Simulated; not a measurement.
## Electronic structure of C5H7ClFGaO2 (SMILES CC1=CC(C)=[O+][Ga-]([F])([Cl])[O]1) in real space

```xyz
17

C     1.6471   -1.7172   -1.1970
C     0.9700   -0.6985   -0.3450
C    -0.3675   -0.3729   -0.5702
C    -1.1033    0.5574    0.1638
C    -2.5328    0.8148   -0.1714
O    -0.6530    1.2440    1.1415
Ga    1.1151    1.1177    1.7916
F     1.0607    0.3848    3.3799
Cl    2.1686    2.9550    1.5508
O     1.7083   -0.1864    0.5621
H     0.9879   -2.1261   -1.9598
H     2.0164   -2.5234   -0.5586
H     2.5197   -1.2603   -1.6700
H    -0.8747   -0.8840   -1.3752
H    -2.8772    0.2164   -1.0123
H    -3.1461    0.6021    0.7077
H    -2.6583    1.8763   -0.3980
```

Geometry: PBE0-D4/def2-TZVP.

Method: RKS PBE0-D4/def2-TZVPP.

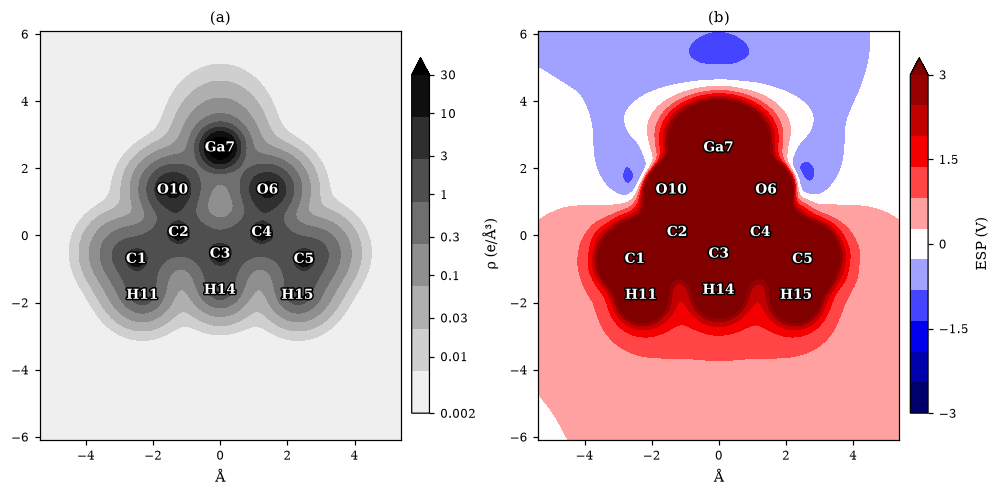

Figure 1. (a) electron density; (b) molecular electrostatic potential on the plane of atoms C5, C4 and O6.

Question: What do the fields say about this system?

Answer:
- The plane passes through C, O, Ga and H nuclei.
- C–O (1.28 Å): the density is about 2.8 e/Å³ at the midpoint.
- C–C (1.39 Å): ρ is about 2.2 e/Å³ halfway.
- Ga–O (1.89 Å): the density is about 0.72 e/Å³ at the midpoint.
- C–H (1.08 Å): the density is about 2 e/Å³ at the midpoint.
- C–C (1.49 Å): ρ at the midpoint is about 1.8 e/Å³.
- In this plane, outside the dense part of the molecule, the potential is most negative (−0.9 V) near O6 and O10.

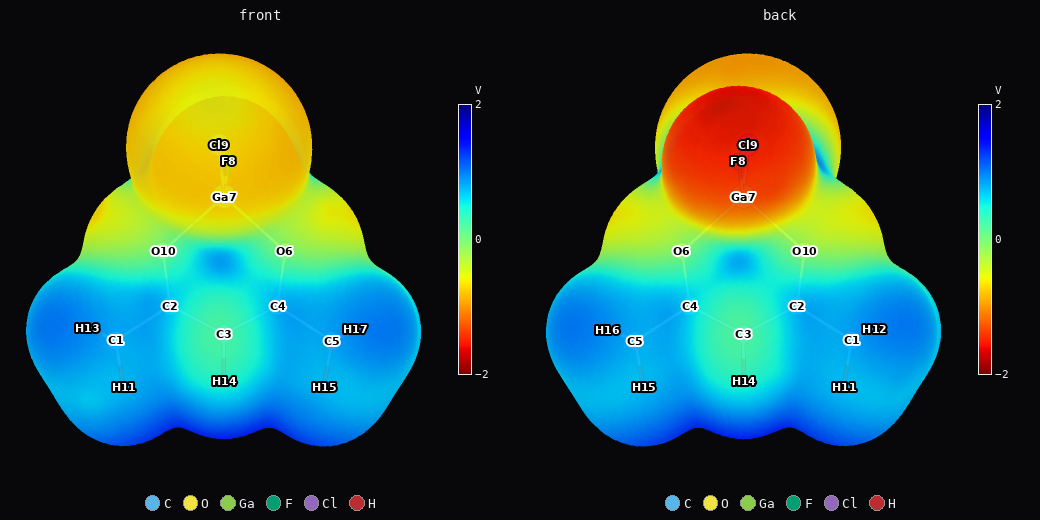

Figure 2. The electrostatic potential painted on the density surface at 0.001 e/bohr³, seen from the front and from behind; the colour scale runs from red (negative) to blue (positive).

Question: Which sites attract a positive test charge, and which a negative one?

Answer: A positive charge is drawn to the negative regions and a negative charge to the positive ones. The most negative region (about −1.7 V) lies over F8, the most positive (about +1.4 V) over H11, H14 and H15.

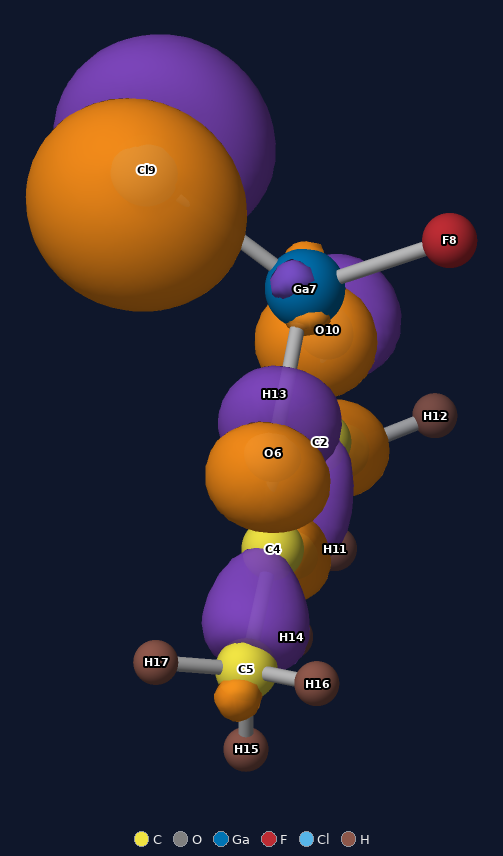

Figure 3. The HOMO−1 at ±0.1 Å⁻³ᐟ² (orange and purple are the two phases), seen at an oblique angle.

Question: Where does this orbital lie, and at what energy?

Answer: It lies mainly on Cl9 (about 65 %), O10 (about 10 %), O6 (about 10 %) and Ga7 (about 5 %). Its energy is −8.72 eV.

Time and hardware: the PBE0-D4/def2-TZVPP single point behind this (17 atoms in its input) needed 2.3 s (wall time) on one NVIDIA H100 GPU, with 4 threads of AMD EPYC 7R13. Launch command: `dft run in.yaml --threads 4 --pin off --events-out ev --progress --plain --max-ram 46080MiB --backend cuda --devices 0, --max-vram 37GiB`. The host and GPU were shared, and the program was a development build.
